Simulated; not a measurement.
# Calculations on GaN2H5BrCl

Part 1: Relaxation

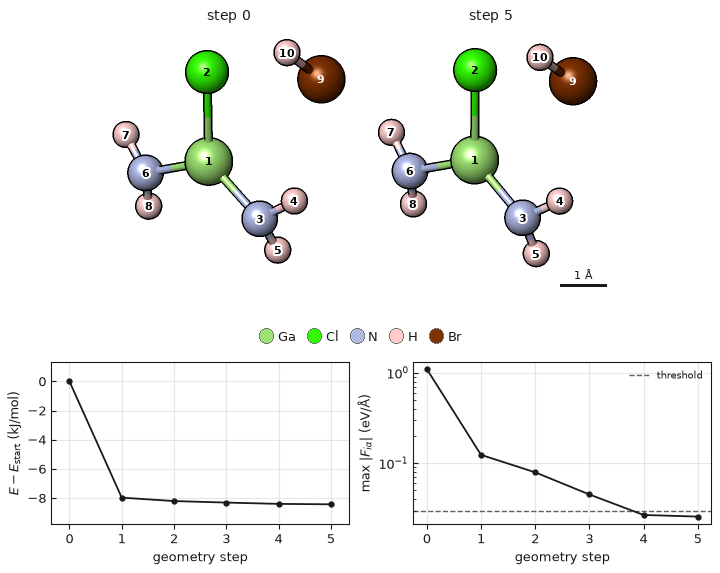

First and last geometry of a relaxation of GaN2H5BrCl, with the history of the run. Style: ball-and-stick. Shown at a tilt.

The run was meant to prepare an end point of a later path (reaction) calculation, from a guessed geometry; whether the relaxed structure still is that end point isn't judged here.

Level of theory: RKS PBE-D4/def2-SVP. (no spin polarisation; force threshold 0.03 eV/Å; at most 50 steps)

Did the run converge, and what did it change?

It converged. Br9 moves most after the best rigid fit: 0.25 Å. Largest moves by element: Br 0.25 Å, H 0.24 Å, Cl 0.17 Å, Ga 0.10 Å, N 0.07 Å. Some distances before and after: Ga1–Br9 3.619 → 3.298 Å, Br9–H10 1.509 → 1.469 Å, Ga1–Cl2 2.228 → 2.218 Å. Over 5 geometry steps the energy falls by 8.42 kJ/mol. Largest force component: 1.1 eV/Å at the start, 0.026 eV/Å at the end. Cost: 11 s on 4 threads of Intel(R) Xeon(R) Platinum 8259CL CPU @ 2.50GHz (Skylake/Cascade Lake), on a shared host, peak memory 0.24 GiB.

```
step  E − E(0), kJ/mol  largest force component, eV/Å
   0              0.00                         1.0964
   1             -7.97                         0.1238
   2             -8.20                         0.0794
   3             -8.31                         0.0452
   4             -8.40                         0.0268
   5             -8.42                         0.0257
```

Limits of the set-up: the start holds two separate molecules, 2.6 Å apart at their closest, whose relative position is a soft coordinate.

Part 2: Relaxation

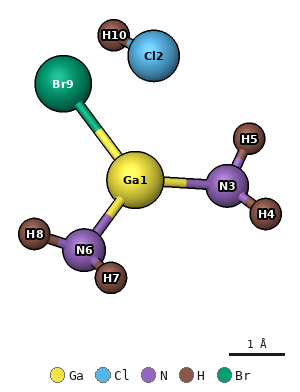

This is the input geometry for a relaxation of GaN2H5BrCl. A ball-and-stick model, seen at a tilt.

The run was meant to prepare an end point of a later path (reaction) calculation, from a guessed geometry; whether the relaxed structure still is that end point isn't judged here.

Level of theory: RKS PBE-D4/def2-SVP.

The input:
```yaml
crystal:
  periodic: [false, false, false]
  atoms:
    - { symbol: Ga, position_ang: [0.043629, 0.692995, -0.636193] }
    - { symbol: Cl, position_ang: [-0.101007, -0.061721, 2.714017] }
    - { symbol: "N", position_ang: [1.679464, 0.049087, -1.13005] }
    - { symbol: H, position_ang: [1.794996, -0.966694, -1.230345] }
    - { symbol: H, position_ang: [2.492823, 0.445369, -0.647488] }
    - { symbol: "N", position_ang: [-1.607755, 0.085858, -1.144368] }
    - { symbol: H, position_ang: [-1.758855, -0.928892, -1.115081] }
    - { symbol: H, position_ang: [-2.399187, 0.557449, -0.694007] }
    - { symbol: Br, position_ang: [0.082632, 2.929909, 0.235881] }
    - { symbol: H, position_ang: [-0.035639, 1.23784, 2.394433] }
basis:
  gaussian: { orbitals: def2-SVP }
hamiltonian:
  xc: pbe
  dispersion: d4
relax:
  f_tol: 0.03
  max_steps: 50
```

Run as
```bash
dft run input.yaml --threads 4 --pin off --max-ram 5120MiB --backend cpu --events-out ev --progress --plain --runs-dir out
```

> Predict the outcome.

Over 6 accepted moves (8 points after the start) the energy falls by 7.24 kJ/mol. The largest force component goes from 0.83 to 0.0023 eV/Å. The line search rejected the trial steps at points 2, 3 of the run, counted from 0. The forces were under the threshold at step 5 (counted from 0), but the run went on from there. H10 moves most after the best rigid fit: 0.27 Å. By element the largest moves are H 0.27 Å, Cl 0.24 Å, Br 0.17 Å, Ga 0.11 Å, N 0.06 Å. Among the contacts that change: Ga1–Cl2 3.437 → 3.103 Å, Ga1–Br9 2.401 → 2.361 Å, Cl2–H10 1.340 → 1.326 Å, Ga1–N3 1.826 → 1.830 Å. The run took 16 s on 4 threads of Intel(R) Xeon(R) Platinum 8259CL CPU @ 2.50GHz (Skylake/Cascade Lake), with other jobs on the host, peak memory 0.25 GiB.

Step by step:

```json
{"step": "0", "E − E(0), kJ/mol": "0.00", "largest force component, eV/Å": "0.8307", "note": ""}
{"step": "1", "E − E(0), kJ/mol": "-6.68", "largest force component, eV/Å": "0.2069", "note": ""}
{"step": "2", "E − E(0), kJ/mol": "-5.58", "largest force component, eV/Å": "0.3185", "note": "rejected"}
{"step": "3", "E − E(0), kJ/mol": "-6.67", "largest force component, eV/Å": "0.1736", "note": "rejected"}
{"step": "4", "E − E(0), kJ/mol": "-7.06", "largest force component, eV/Å": "0.0544", "note": ""}
{"step": "5", "E − E(0), kJ/mol": "-7.20", "largest force component, eV/Å": "0.0145", "note": ""}
{"step": "6", "E − E(0), kJ/mol": "-7.22", "largest force component, eV/Å": "0.0700", "note": ""}
{"step": "7", "E − E(0), kJ/mol": "-7.23", "largest force component, eV/Å": "0.0458", "note": ""}
{"step": "8", "E − E(0), kJ/mol": "-7.24", "largest force component, eV/Å": "0.0023", "note": ""}
```

Final geometry:

```xyz
10

Ga    0.0292    0.6630   -0.5305
Cl   -0.0213    0.0059    2.5021
N     1.6657    0.0473   -1.0709
H     1.7844   -0.9666   -1.1581
H     2.4710    0.4408   -0.5752
N    -1.6149    0.1044   -1.1096
H    -1.7687   -0.9056   -1.1883
H    -2.4166    0.5321   -0.6368
Br    0.0568    2.8409    0.3808
H     0.0056    1.2791    2.1332
```

The end point in the same view:

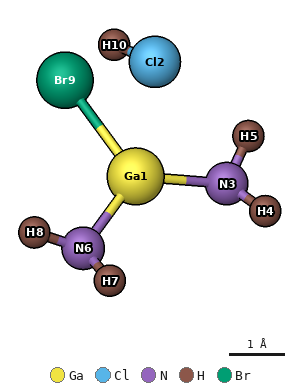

Limits of the set-up: the start holds two separate molecules, 2.7 Å apart at their closest, whose relative position is a soft coordinate.

Part 3: Path

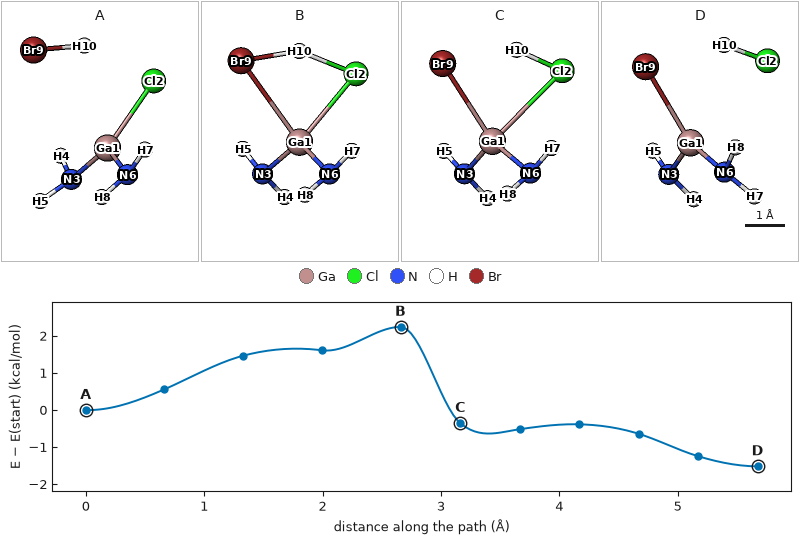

NEB run on GaN$_{2}$H$_{5}$BrCl. Images are numbered from 0 (start) to 10 (end). Frames A to D are images 0, 4, 5, 10. A ball-and-stick model, seen from a free direction.

Computed with RKS PBE-D4/def2-SVP. Settings: 9 movable images; climbing image; force threshold 0.05 eV/Å; iteration limit 60; starting path through a guess of the saddle point.

Question: Describe the mechanism and the energy profile.

Answer: Breaking: Br9–H10 (1.47 → 1.64 at the top → 2.35 Å), Ga1–Cl2 (2.22 → 2.38 at the top → 3.10 Å). Forming: Cl2–H10 (2.19 → 1.68 at the top → 1.33 Å), Ga1–Br9 (3.30 → 2.66 at the top → 2.36 Å). Forward barrier 2.24 kcal/mol, backward barrier 3.76 kcal/mol, with image 4 at the top; the reaction energy is −1.52 kcal/mol. The band converged in 14 iterations. The largest component of the band force went from 24 to 0.047 eV/Å. The climbing image converged on the top of the path. Its vibrational analysis gives one imaginary mode (152i cm⁻¹), as a transition state must have.

Cost: 3.4 min on 4 threads of Intel(R) Xeon(R) Platinum 8259CL CPU @ 2.50GHz (Skylake/Cascade Lake), on a shared host, peak memory 0.27 GiB.
